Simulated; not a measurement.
**Run report: MgO, single-point calculation**

The run: single-point calculation of MgO (Pm-3m, 2 atoms in the cell). Method and program: DFT LDA, scalar-relativistic, plane waves, PAW, no spin polarisation.

Figures and captions count atoms from 1; the log counts them from 0 in places.

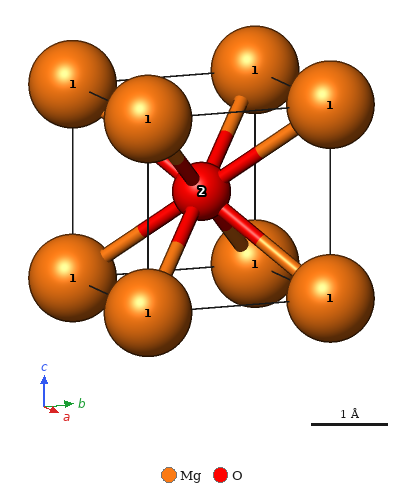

Figure 1. The structure (ball-and-stick view of the cell of the calculation, seen slightly off an axis; atoms are numbered from 1 in the order of the input).

## The input
```yaml
crystal:
  lattice:
    - [2.6094923456, 0.0, 0.0]
    - [0.0, 2.6094923456, 0.0]
    - [0.0, 0.0, 2.6094923456]
  atoms:
    - { symbol: Mg, position: [0.0, 0.0, 0.0] }
    - { symbol: O, position: [0.5, 0.5, 0.5] }
basis:
  ecutwfc: 420
kpoints:
  mp_grid: { grid: [6, 6, 6] }
hamiltonian:
  xc: lda
scf:
  occupations: { method: gaussian, width: 0.05 }
output:
  forces: true
  stress: true
  eigenvalues: true
```

Machine: 1 thread of Arm Neoverse N1, 60 GiB of memory available, shared host.

Command:
```bash
dft run input.yaml --threads 1 --pin off --max-ram 1228MiB --backend cpu --events-out ev --progress --plain --runs-dir out
```

## What the program printed
```
Engine: dft, aarch64-unknown-linux-gnu
Pseudopotentials: kind: paw
Pseudopotential: Mg, paw, valence charge 10, recommended cutoff 420 eV (normal), Mg.paw
Pseudopotential: O, paw, valence charge 6, recommended cutoff 420 eV (normal), O.paw
Functional definition: SPW92
  exchange = slater_x
  correlation = pw_c
Crystal: 2 atoms, lattice volume = 17.769 Å³
Basis set: ecut = 420 eV, 365 PW (Γ)
Bands: 12, of which v1, the nominal top of the filled ones, is band 8 counted from 1 (7 counted from 0)
Symmetry: 48 space group operations
Space group: Pm-3m (ITA 221), of the structure as read, at distance tolerance 2.6e-5 Å
k-points: 20 of 216
Non-local potential: Mg, projectors of the file, l = 0: 3, l = 1: 2, l = 2: 1
Non-local potential: O, projectors of the file, l = 0: 2, l = 1: 2, l = 2: 1
PAW form: soft (Blöchl's): semilocal exchange-correlation on the pseudo side does not see the compensation charge
PAW frozen core: Mg, regenerated for the run's functional, and the local potential with it (the file was generated under x = pbe(κ = 0.804, μ = 0.2195149727645171), c = pbe(β = 0.06672455060314922))
PAW frozen core: O, regenerated for the run's functional, and the local potential with it (the file was generated under x = pbe(κ = 0.804, μ = 0.2195149727645171), c = pbe(β = 0.06672455060314922))
PAW one-centre angular grid: Mg, 110 points (default); XC on 64 Gauss nodes
PAW one-centre angular grid: O, 110 points (default); XC on 64 Gauss nodes
Initial density: superposition of atomic densities (neutral atoms: chi_scale 0, normalization atom), corrected by the library's trained network
Initial wavefunctions: pseudopotential atomic-orbital guess
Functional: x = slater, c = lda
SCF iter   1: F=—  HF=-2458.566489 eV  |F-HF|=—  |Δ(HF+E_count)|=         —  Δρ=1.82e-2  dr2=4.81e-2  ethr=1.77e-3  ⟨swp⟩=5.7  Hψ=1417  notcnv=0
preconditioner: auto → none  [insulator: Δε(μ)=2.546 eV  Ē_g=17.551 eV  σ=0.050 eV  W_gap=1.00  n_scr=6 (ndim 8)  ℏωp=24.9 eV  f_vac=0.000  D(μ)=0.00/eV (n_scr^D=0)  ε∞_Penn≈3.0]
SCF iter   2: F=—  HF=-2458.549928 eV  |F-HF|=—  |Δ(HF+E_count)|=   1.66e-2  Δρ=6.06e-3  dr2=6.54e-3  ethr=3.01e-4  ⟨swp⟩=2.0  Hψ=480  notcnv=0
SCF iter   3: F=—  HF=-2458.547718 eV  |F-HF|=—  |Δ(HF+E_count)|=   2.21e-3  Δρ=9.07e-4  dr2=9.49e-5  ethr=4.09e-5  ⟨swp⟩=2.1  Hψ=318  notcnv=0
SCF iter   4: F=—  HF=-2458.547678 eV  |F-HF|=—  |Δ(HF+E_count)|=   3.99e-5  Δρ=9.32e-5  dr2=1.30e-6  ethr=5.93e-7  ⟨swp⟩=2.2  Hψ=327  notcnv=0
iter 5 did not close the SCF: its close was put off for the readings that it lacked (scf_convergence_deferred on its scf_iter line)
SCF iter   5: F=-2458.547678 eV  HF=-2458.547678 eV  |F-HF|=2.04e-9  |Δ(HF+E_count)|=   3.36e-7  Δρ=1.51e-5  dr2=1.04e-8  ethr=8.10e-9  ⟨swp⟩=2.0  Hψ=292  notcnv=0
SCF iter   6: F=-2458.547678 eV  HF=-2458.547678 eV  |F-HF|=1.45e-10  |Δ(HF+E_count)|=   6.26e-9  Δρ=1.64e-6  dr2=2.87e-10  ethr=6.51e-11  ⟨swp⟩=2.2  Hψ=842  notcnv=0
SCF 1 converged in 6 iterations: F = -2458.547678 eV  dr2 = 2.87e-10
  greatest PAW one-centre occupation: 1.000 electrons in one spin orbital (limit 2), on the Mg atom at site 0 (counted from 0), in its partial waves of l = 1
```

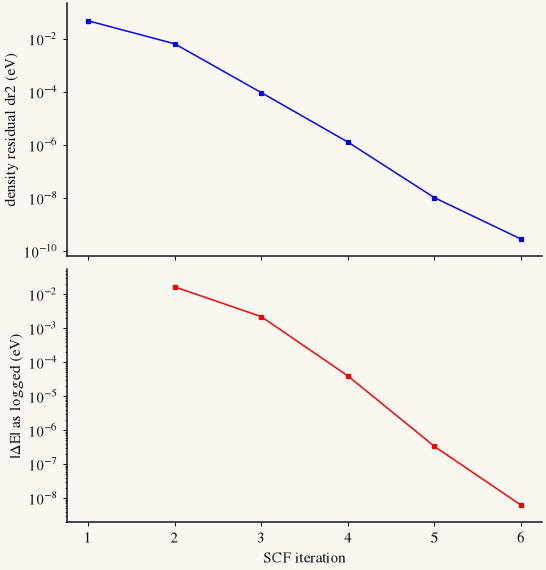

Figure 2. Convergence of the self-consistent field: density residual dr2 and size of the energy change against the SCF iteration. The residual falls at every step.

```
SCF converged after 6 iterations
Free energy (F): -2458.547678 eV
Harris-Foulkes:  -2458.547678 eV  (|F-HF|=1.45e-10)
Internal energy: -2458.547678 eV  (E = F + TS)
E sigma→0 (E₀):  -2458.547678 eV
Fermi energy:    11.468103 eV
--- Per-component energies (eV) ---
  E_band       = -285.493773
  E_kinetic    = 254.743858
  E_local      = -1527.201290  (includes V_loc(G=0)·N_el)
  E_nonlocal   = 145.618243
  E_hartree    = 520.113127
  E_xc         = -103.759711
  E_vxc        = -133.914208  (∫ρ·V_xc dr)
  E_paw        = -418.141587  (= ΣΔE_a)
  E_vpaw       = -64.968948  (= ΣTr[D̂ρ^β])
  E_aug_tail   = 0.002464  (compensation charges beyond the density's cutoff)
  E_ewald      = -1330.170183
  E_core_change = 0.247401  (= ΣΔE_core)
  E_smearing   = -0.000000  (= −TS)
  E_closure    = 0.000000  (closes the sum)
  Σ components = -2458.547678   (vs F -2458.547678, Δ=0.00e0)
--- Forces (eV/Å), atoms counted from 1 ---
  atom   1  Mg    -0.00000000     0.00000000     0.00000000
  atom   2  O      0.00000000    -0.00000000    -0.00000000
  max |Σ_I F_I| component: 1.21e-29 eV/Å
--- Stress (GPa, compression-positive) ---
       -2.086251       0.000000       0.000000
        0.000000      -2.086251       0.000000
       -0.000000       0.000000      -2.086251
  P = ⅓ Tr σ = -2.0863 GPa (-20.863 kbar)
--- Band table (eV; the first three rows and the last of 20) ---
  k-point 0: bands = ["-63.7933", "-31.1513", "-31.1513", "-31.1513", "-8.3475", "9.0600", "9.0600", "9.0600", "12.8273", "20.3905", "20.3905", "30.4951"]
  k-point 1: bands = ["-63.7893", "-31.1895", "-31.1478", "-31.1478", "-8.0539", "7.1177", "9.1708", "9.1708", "14.1412", "20.8934", "20.9732", "30.0061"]
  k-point 2: bands = ["-63.7813", "-31.2653", "-31.1410", "-31.1410", "-7.3782", "4.4924", "9.4013", "9.4013", "15.9876", "20.5994", "22.6665", "28.8249"]
  k-point 19: bands = ["-63.7470", "-31.2577", "-31.2577", "-31.2577", "-5.1381", "6.3261", "6.3261", "6.3261", "17.4826", "17.4826", "17.4826", "26.5360"]
```

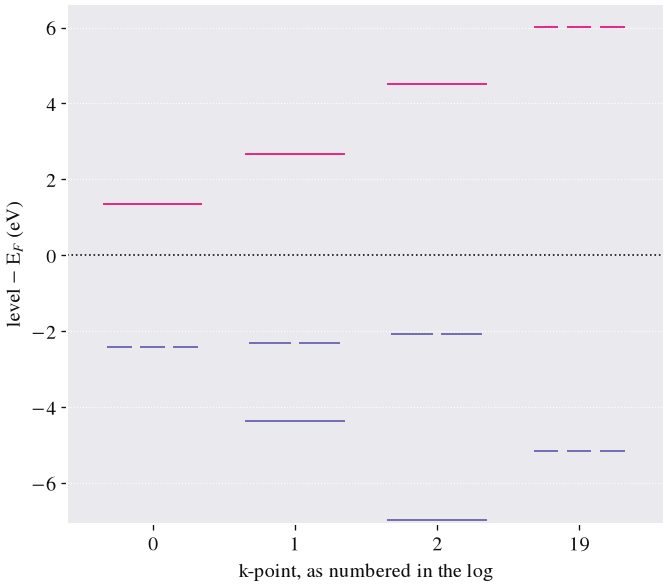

Figure 3. Kohn–Sham levels near the Fermi level (dotted) at the few k-points that the log prints; levels within 0.02 eV of each other stand side by side. Among these points the highest filled and lowest empty levels are 3.43 eV apart; the gap on the full mesh, 2.72 eV, has an edge at a point that isn't printed.

## Results in brief

```tsv
quantity	value
outcome	converged
space group (tolerance 0.01 Å)	Pm-3m (221)
electrons treated	16
free energy	−2458.5477 eV
Fermi energy	11.468 eV
gap on the k-point mesh	2.72 eV
pressure	−2.09 GPa
largest force (length of the vector)	under 0.001 eV/Å
wall time	1.1 s
peak memory	0.29 GiB
```
